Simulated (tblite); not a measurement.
**Geometry relaxation of Si$_{2}$PH$_{7}$O$_{4}$ (part 1 of 2)**

System: Si$_{2}$PH$_{7}$O$_{4}$, SMILES O=P(O)(O[SiH3])O[SiH3].
Method: GFN2-xTB geometry optimisation, gas phase (tblite 0.8.0).

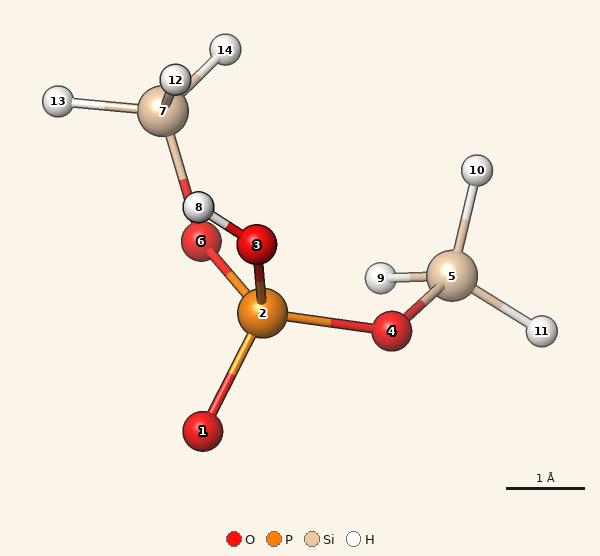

Figure 1. The starting structure (ball-and-stick view, seen at a tilt; atoms are numbered from 1 in the order of the input). Bond lengths as drawn: H–O 0.95 Å, H–Si 1.40 to 1.44 Å, O–P 1.72 to 1.76 Å and O–Si 1.76 Å.

Input
```
{"job": {"kind": "relax", "xc": "GFN2-xTB", "basis": "xTB"}, "charge": 0, "multiplicity": 1}
O     -0.103260     1.112568    -1.556189
P     -0.193402     0.645936     0.100953
O      0.250978     1.999689     1.132725
O     -1.821961     0.119524     0.478167
Si    -2.260347    -1.424146     1.192292
O      0.894404    -0.663318     0.405707
Si     2.033563    -0.767680     1.748195
H      1.140300     2.260838     1.317301
H     -1.442327    -2.451357     0.602372
H     -2.000941    -1.382622     2.598363
H     -3.617113    -1.701097     0.952412
H      2.063666     0.505045     2.417763
H      3.319629    -1.063991     1.255118
H      1.607396    -1.752184     2.646546
```

The first line tells a small driver script what to run in tblite; the rest is the geometry in Å.

Command:
```bash
OMP_NUM_THREADS=1 python <driver script> task.json out
```

The program's output
```
step      E/eV     max force
  0    -706.51779    8.001
  1    -708.25100    4.477
  2    -708.29652   15.677
  3    -709.20884    1.674
  4    -709.39006    1.278
  5    -709.53355    1.208
  6    -709.64710    1.301
  7    -709.79923    0.825
  8    -709.84623    0.680
  9    -709.91486    0.616
 10    -709.94675    0.664
 11    -709.97152    0.445
 12    -709.98396    0.279
 13    -709.99455    0.290
 14    -710.00662    0.484
 15    -710.01735    0.410
 16    -710.02577    0.222
 17    -710.03373    0.242
 18    -710.04186    0.325
 19    -710.04813    0.324
 20    -710.05333    0.220
 21    -710.05863    0.220
 22    -710.06522    0.355
 23    -710.07194    0.377
 24    -710.07820    0.258
 25    -710.08323    0.267
 26    -710.09213    0.397
 27    -710.10180    0.483
 28    -710.11536    0.398
 29    -710.12234    0.359
 30    -710.12243    0.549
 31    -710.13080    0.439
 32    -710.13538    0.268
 33    -710.14446    0.221
 34    -710.15181    0.309
 35    -710.15565    0.152
 36    -710.15824    0.304
 37    -710.16231    0.175
 38    -710.16707    0.177
 39    -710.17561    0.168
 40    -710.17875    0.130
 41    -710.18138    0.465
 42    -710.18369    0.163
 43    -710.18532    0.135
 44    -710.18887    0.180
 45    -710.19077    0.186
 46    -710.19386    0.137
 47    -710.19546    0.072
 48    -710.19625    0.125
 49    -710.19677    0.139
 50    -710.19764    0.075
 51    -710.19911    0.178
 52    -710.20011    0.144
 53    -710.20090    0.096
 54    -710.20170    0.083
 55    -710.20267    0.079
 56    -710.20337    0.051
 57    -710.20376    0.059
 58    -710.20413    0.077
 59    -710.20456    0.080
 60    -710.20546    0.072
 61    -710.20589    0.047
 62    -710.20648    0.045
 63    -710.20685    0.077
 64    -710.20717    0.080
 65    -710.20749    0.167
 66    -710.20795    0.110
 67    -710.20874    0.110
 68    -710.20993    0.067
 69    -710.21039    0.064
 70    -710.21085    0.048
 71    -710.21126    0.057
 72    -710.21176    0.067
 73    -710.21219    0.047
 74    -710.21243    0.036
 75    -710.21265    0.032
 76    -710.21292    0.049
 77    -710.21324    0.072
 78    -710.21356    0.058
 79    -710.21379    0.078
 80    -710.21394    0.034
 81    -710.21409    0.026
 82    -710.21431    0.047
 83    -710.21458    0.055
 84    -710.21488    0.066
 85    -710.21521    0.048
 86    -710.21561    0.061
 87    -710.21595    0.067
 88    -710.21631    0.078
 89    -710.21706    0.134
 90    -710.21825    0.166
 91    -710.21977    0.193
 92    -710.22173    0.199
 93    -710.22423    0.164
 94    -710.22640    0.173
 95    -710.22788    0.298
 96    -710.23112    0.204
 97    -710.22298    0.721
 98    -710.23266    0.084
 99    -710.23222    0.255
100    -710.23534    0.112
101    -710.23606    0.054
102    -710.23713    0.057
103    -710.23771    0.064
104    -710.23860    0.061
105    -710.23946    0.070
106    -710.24057    0.077
107    -710.24160    0.090
108    -710.24277    0.086
109    -710.24367    0.075
110    -710.24446    0.068
111    -710.24526    0.082
112    -710.24596    0.077
113    -710.24680    0.111
114    -710.24781    0.100
115    -710.24944    0.120
116    -710.25098    0.131
117    -710.25316    0.139
118    -710.25460    0.258
119    -710.25628    0.114
120    -710.25754    0.072
121    -710.25859    0.094
122    -710.25973    0.116
123    -710.26203    0.110
124    -710.26340    0.062
125    -710.26402    0.037
126    -710.26436    0.042
127    -710.26457    0.048
128    -710.26481    0.032
129    -710.26505    0.028
130    -710.26524    0.025
131    -710.26534    0.022
132    -710.26542    0.020
133    -710.26548    0.018
134    -710.26555    0.020
135    -710.26563    0.021
136    -710.26571    0.020
137    -710.26578    0.018
138    -710.26585    0.018
139    -710.26591    0.020
140    -710.26597    0.017
141    -710.26602    0.019
142    -710.26610    0.023
143    -710.26620    0.028
144    -710.26636    0.028
145    -710.26661    0.041
146    -710.26696    0.071
147    -710.26731    0.067
148    -710.26777    0.103
149    -710.26820    0.079
150    -710.26880    0.058
151    -710.26918    0.054
152    -710.26969    0.058
153    -710.26991    0.062
154    -710.27039    0.061
155    -710.27072    0.074
156    -710.27119    0.064
157    -710.27136    0.075
158    -710.27153    0.054
159    -710.27177    0.041
160    -710.27207    0.068
161    -710.27238    0.083
162    -710.27262    0.083
163    -710.27279    0.052
164    -710.27303    0.036
165    -710.27345    0.036
166    -710.27390    0.051
167    -710.27435    0.067
168    -710.27488    0.080
169    -710.27551    0.066
170    -710.27593    0.072
171    -710.27628    0.052
172    -710.27652    0.036
173    -710.27671    0.031
174    -710.27685    0.025
175    -710.27698    0.025
176    -710.27708    0.019
177    -710.27715    0.015
178    -710.27720    0.019
179    -710.27725    0.018
180    -710.27729    0.013
181    -710.27732    0.013
182    -710.27735    0.017
183    -710.27738    0.017
184    -710.27740    0.012
185    -710.27742    0.011
186    -710.27743    0.008
187    -710.27744    0.013
188    -710.27746    0.014
189    -710.27747    0.010
190    -710.27749    0.010
191    -710.27750    0.009
192    -710.27752    0.008
```

Trajectory as extended XYZ (Å, eV, eV/Å), 25 frames, from step=0 to step=192
```
14
Properties=species:S:1:pos:R:3:forces:R:3 step=0 energy=-706.51779
O    -0.1033    1.1126   -1.5562   -0.4150  -2.1480   7.6960
P    -0.1934    0.6459    0.1010    0.2630   1.1910  -5.6950
O     0.2510    1.9997    1.1327   -2.2400  -2.7300  -1.2810
O    -1.8220    0.1195    0.4782    3.3110  -0.4240   0.5760
Si   -2.2603   -1.4241    1.1923    1.5750   1.6660  -0.9220
O     0.8944   -0.6633    0.4057   -0.8120   2.4360   1.5900
Si    2.0336   -0.7677    1.7482   -1.7530   0.9800  -1.9370
H     1.1403    2.2608    1.3173    0.5560  -0.3260  -0.3970
H    -1.4423   -2.4514    0.6024    0.3070  -0.2800  -0.2530
H    -2.0009   -1.3826    2.5984    0.1860   0.2370   0.7350
H    -3.6171   -1.7011    0.9524   -1.1860   0.2100  -0.4130
H     2.0637    0.5050    2.4178    0.0180   0.4970   0.2720
H     3.3196   -1.0640    1.2551    0.8990  -0.2210  -0.7450
H     1.6074   -1.7522    2.6465   -0.7070  -1.0880   0.7750
14
Properties=species:S:1:pos:R:3:forces:R:3 step=8 energy=-709.84623
O    -0.1161    0.9911   -1.3090    0.1990  -0.0080  -0.2700
P    -0.1481    0.6257    0.0894   -0.3510  -0.2620   0.5200
O     0.0594    1.8139    1.1327    0.0440  -0.0640   0.0050
O    -1.5079    0.0436    0.6035   -0.3670   0.2100  -0.1190
Si   -2.1387   -1.3494    1.1607    0.1880  -0.2550   0.1370
O     0.8875   -0.4923    0.5447    0.1220   0.0140  -0.4350
Si    1.9709   -0.7227    1.7274   -0.0190   0.1890   0.0790
H     0.9736    2.0907    1.1495   -0.0510   0.1560  -0.0910
H    -1.4102   -2.4495    0.5676    0.2090  -0.2850  -0.1220
H    -1.9717   -1.3054    2.5978    0.1170   0.0360   0.3910
H    -3.5478   -1.5194    0.8726   -0.1890   0.3940  -0.2970
H     2.0751    0.5327    2.4399    0.1450   0.3160   0.3490
H     3.2405   -1.0461    1.1297    0.2660  -0.0670  -0.3720
H     1.5043   -1.7755    2.5852   -0.3140  -0.3740   0.2250
14
Properties=species:S:1:pos:R:3:forces:R:3 step=16 energy=-710.02577
O    -0.0994    0.9483   -1.2783   -0.0170   0.0840  -0.1410
P    -0.1796    0.5801    0.1213    0.0810   0.1160   0.0310
O     0.0391    1.7591    1.1754   -0.0380   0.0530   0.0710
O    -1.5539    0.0124    0.5961    0.1610   0.0400   0.0100
Si   -2.1013   -1.4054    1.2012    0.0390   0.0720  -0.0510
O     0.9237   -0.4784    0.5348   -0.1280  -0.1380  -0.0830
Si    1.9720   -0.7016    1.7559   -0.0280  -0.0060  -0.0270
H     0.9047    2.1494    1.0572   -0.1360   0.0950  -0.1150
H    -1.3628   -2.5035    0.5767   -0.0230  -0.0620   0.1110
H    -1.9198   -1.3160    2.6537    0.0240  -0.1030  -0.0190
H    -3.4891   -1.3231    0.7700   -0.0600  -0.0190   0.0160
H     2.1280    0.5266    2.5287    0.0490   0.0720   0.1330
H     3.1888   -1.0333    1.0409    0.1610  -0.0560  -0.0740
H     1.4203   -1.7775    2.5581   -0.0860  -0.1490   0.1400
14
Properties=species:S:1:pos:R:3:forces:R:3 step=24 energy=-710.07820
O    -0.0686    1.0215   -1.2666    0.0390  -0.1170  -0.1130
P    -0.1481    0.5859    0.1152   -0.0180   0.0670   0.2220
O     0.0514    1.7469    1.1841   -0.0010   0.0480   0.2540
O    -1.5219    0.0189    0.5991    0.0690  -0.1480  -0.1040
Si   -2.0878   -1.3960    1.1915    0.0500  -0.0710   0.0550
O     0.9190   -0.5100    0.5284    0.0020   0.0640  -0.0480
Si    1.9650   -0.7399    1.7630   -0.0490   0.0970  -0.0330
H     0.7680    2.3182    0.9249    0.0200   0.1630  -0.1470
H    -1.3748   -2.5661    0.6669   -0.0440   0.0740  -0.1010
H    -1.8835   -1.3963    2.6429   -0.0290   0.0860   0.0390
H    -3.4703   -1.2634    0.7571   -0.0340  -0.0510   0.0150
H     2.1667    0.4619    2.5863   -0.0440  -0.0400  -0.0620
H     3.1809   -1.0481    1.0207    0.0390  -0.0910   0.0310
H     1.3745   -1.7962    2.5782    0.0000  -0.0820  -0.0080
14
Properties=species:S:1:pos:R:3:forces:R:3 step=32 energy=-710.13538
O    -0.0067    1.0635   -1.2232   -0.1180   0.0680  -0.2000
P    -0.1069    0.6139    0.1523   -0.0080  -0.0870   0.1020
O     0.0987    1.7844    1.2189    0.1630   0.0930  -0.1160
O    -1.4717   -0.0116    0.6021    0.0040  -0.0120  -0.0280
Si   -2.0763   -1.4094    1.2024    0.0560  -0.0180   0.0220
O     0.9625   -0.4825    0.5196    0.0070  -0.0490   0.0550
Si    1.9623   -0.7878    1.7698    0.0670   0.1250   0.0730
H     0.5779    2.4828    0.7634   -0.2130  -0.1070   0.1220
H    -1.4063   -2.5942    0.6530   -0.0100   0.0970  -0.0330
H    -1.8819   -1.3822    2.6551    0.0050   0.0340   0.0090
H    -3.4688   -1.2827    0.7882    0.0300   0.0240  -0.0100
H     2.1542    0.4181    2.5814   -0.0010  -0.0490   0.0300
H     3.1804   -1.1217    1.0420    0.0350  -0.1030   0.0320
H     1.3531   -1.8534    2.5668   -0.0160  -0.0160  -0.0580
14
Properties=species:S:1:pos:R:3:forces:R:3 step=40 energy=-710.17875
O    -0.0434    1.0737   -1.2404   -0.0290  -0.0570  -0.0010
P    -0.0708    0.6136    0.1382    0.0930   0.0410   0.0400
O     0.1766    1.7828    1.1967   -0.0070   0.0280   0.0100
O    -1.4318   -0.0074    0.6148    0.0720   0.0220  -0.0350
Si   -2.0436   -1.3942    1.2160   -0.0570   0.0250  -0.0210
O     1.0186   -0.4579    0.5097    0.0320  -0.0410  -0.0120
Si    1.9799   -0.8051    1.7884   -0.0020  -0.0480   0.0280
H     0.2842    2.5887    0.6952   -0.0470   0.0490   0.0070
H    -1.4082   -2.5654    0.6273    0.1000  -0.0760  -0.0340
H    -1.8591   -1.3539    2.6629    0.0530  -0.0110   0.1140
H    -3.4325   -1.2549    0.8089   -0.0920   0.0350  -0.0240
H     2.1773    0.3670    2.6481   -0.0080  -0.0840  -0.0750
H     3.1969   -1.2518    1.1104   -0.0510   0.0720   0.0040
H     1.3263   -1.8981    2.5156   -0.0570   0.0460  -0.0020
14
Properties=species:S:1:pos:R:3:forces:R:3 step=48 energy=-710.19625
O    -0.0637    1.0391   -1.2632    0.0240   0.0010  -0.0120
P    -0.0313    0.6180    0.1273    0.0110   0.0360  -0.0310
O     0.2086    1.8138    1.1583    0.0500   0.0850  -0.0430
O    -1.3768   -0.0082    0.6432   -0.0010   0.0370  -0.0040
Si   -2.0276   -1.3823    1.2225    0.0310   0.0080  -0.0010
O     1.0817   -0.4274    0.4887   -0.0050   0.0390   0.0250
Si    1.9719   -0.8466    1.7986   -0.0110   0.0110   0.0060
H     0.0670    2.6364    0.6872    0.0130  -0.1160   0.0470
H    -1.3713   -2.5422    0.6252   -0.0130  -0.0650  -0.0120
H    -1.8148   -1.3506    2.6705   -0.0210  -0.0360   0.0530
H    -3.4172   -1.1996    0.8160    0.0200  -0.0250   0.0200
H     2.2001    0.3006    2.6757   -0.0320  -0.0010  -0.0020
H     3.1972   -1.2997    1.1466   -0.0300  -0.0090  -0.0190
H     1.2467   -1.9141    2.4952   -0.0340   0.0330  -0.0260
14
Properties=species:S:1:pos:R:3:forces:R:3 step=56 energy=-710.20337
O    -0.0606    1.0282   -1.2839   -0.0270   0.0110   0.0410
P    -0.0073    0.6323    0.1137    0.0050   0.0100  -0.0340
O     0.2510    1.8393    1.1274    0.0100  -0.0410   0.0040
O    -1.3445    0.0043    0.6612    0.0180  -0.0160   0.0250
Si   -1.9906   -1.3773    1.2316   -0.0380  -0.0070  -0.0080
O     1.1156   -0.3949    0.4770    0.0110   0.0000  -0.0270
Si    1.9549   -0.8572    1.8041   -0.0210   0.0200   0.0060
H    -0.0210    2.6441    0.6913    0.0120   0.0330  -0.0190
H    -1.3671   -2.5535    0.6285    0.0300  -0.0070  -0.0180
H    -1.8031   -1.3789    2.6846    0.0380   0.0140   0.0180
H    -3.3822   -1.1911    0.8386   -0.0150  -0.0040  -0.0080
H     2.1888    0.2747    2.6988   -0.0130  -0.0010   0.0050
H     3.1709   -1.3319    1.1506   -0.0180  -0.0290   0.0270
H     1.1660   -1.9008    2.4684    0.0090   0.0150  -0.0130
14
Properties=species:S:1:pos:R:3:forces:R:3 step=64 energy=-710.20717
O    -0.0933    1.0245   -1.2990   -0.0400  -0.0160   0.0380
P     0.0111    0.6401    0.0987    0.0110   0.0050  -0.0040
O     0.2930    1.8562    1.0944   -0.0080  -0.0650   0.0380
O    -1.3008    0.0035    0.7001   -0.0080   0.0130  -0.0020
Si   -1.9686   -1.3804    1.2397    0.0000   0.0060  -0.0110
O     1.1596   -0.3653    0.4414    0.0100   0.0030  -0.0060
Si    1.9281   -0.8541    1.8035   -0.0110  -0.0170   0.0060
H    -0.0820    2.6427    0.7054    0.0100   0.0690  -0.0390
H    -1.3446   -2.5472    0.6175    0.0040  -0.0040  -0.0080
H    -1.7660   -1.3879    2.6917    0.0040  -0.0060   0.0040
H    -3.3649   -1.1915    0.8549    0.0410   0.0030   0.0000
H     2.1660    0.2601    2.7196   -0.0150   0.0060  -0.0280
H     3.1379   -1.3830    1.1853    0.0210  -0.0080   0.0090
H     1.0950   -1.8804    2.4385   -0.0190   0.0090   0.0050
14
Properties=species:S:1:pos:R:3:forces:R:3 step=72 energy=-710.21176
O    -0.1391    1.0505   -1.2797    0.0220  -0.0220   0.0310
P     0.0003    0.6434    0.1088    0.0150   0.0020  -0.0280
O     0.3014    1.8479    1.1131   -0.0060  -0.0380  -0.0020
O    -1.2974    0.0004    0.7260    0.0020  -0.0060   0.0150
Si   -1.9560   -1.3969    1.2391   -0.0210  -0.0110  -0.0010
O     1.1562   -0.3708    0.4151    0.0000   0.0020   0.0230
Si    1.9098   -0.8458    1.7940   -0.0660  -0.0030   0.0100
H     0.0107    2.6521    0.6884    0.0040   0.0510  -0.0160
H    -1.3381   -2.5665    0.6142    0.0230   0.0230  -0.0190
H    -1.7481   -1.4123    2.6890   -0.0130  -0.0180   0.0290
H    -3.3484   -1.2086    0.8446    0.0100  -0.0030   0.0080
H     2.1261    0.2906    2.6871    0.0200  -0.0010  -0.0120
H     3.1256   -1.3913    1.2042    0.0110   0.0020  -0.0110
H     1.0676   -1.8554    2.4478    0.0010   0.0190  -0.0260
```

Time and hardware: the GFN2-xTB geometry optimisation behind this (14 atoms in its input) took 7.8 s (wall time) on one thread of AMD EPYC 7R43. The host was shared, so the time is rough.
